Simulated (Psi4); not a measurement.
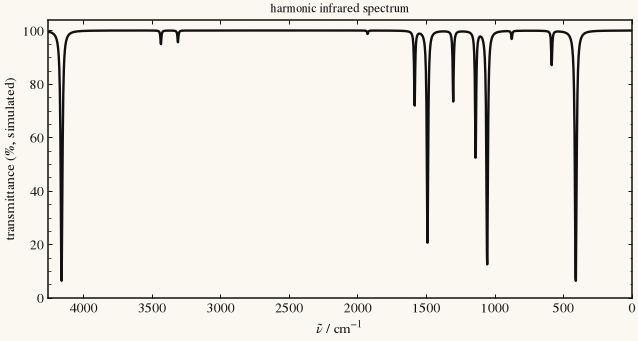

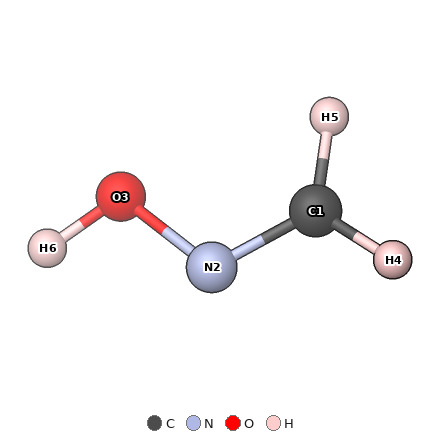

Infrared spectrum of CH₃NO (formaldoxime), SMILES C=NO. Unscaled harmonic wavenumbers and double-harmonic intensities, HF/pcseg-1 in Psi4 1.11, at a geometry relaxed at this level, isolated molecule. Lorentzian lines of 8 cm⁻¹ full width. Close modes add up in the curve.

Question: Which lines are the most intense?

Answer: 407.3 cm⁻¹ (173.4 km/mol), 4157.8 cm⁻¹ (172.7 km/mol) and 1053.6 cm⁻¹ (127.2 km/mol).

Question: List the modes.

Answer:
| cm⁻¹ | km/mol |
| --- | --- |
| 407.3 | 173.4 |
| 582.6 | 8.4 |
| 874.4 | 2.0 |
| 1053.6 | 127.2 |
| 1137.7 | 40.6 |
| 1301.3 | 18.7 |
| 1488.8 | 96.3 |
| 1582.6 | 20.5 |
| 1925.7 | 0.8 |
| 3309.1 | 2.7 |
| 3433.3 | 3.2 |
| 4157.8 | 172.7 |

Known limits of this run: double-zeta basis; Hartree-Fock puts harmonic wavenumbers well above measured bands, often by about a tenth and by far more where static correlation matters.

The Psi4 run behind this (6 atoms in its input) took 10 s of wall time on one thread of Intel Xeon Platinum 8259CL (Skylake/Cascade Lake). The command was `psi4 -n 1 ch3no.in ch3no.out`. The host was shared with other jobs, which can slow a run.
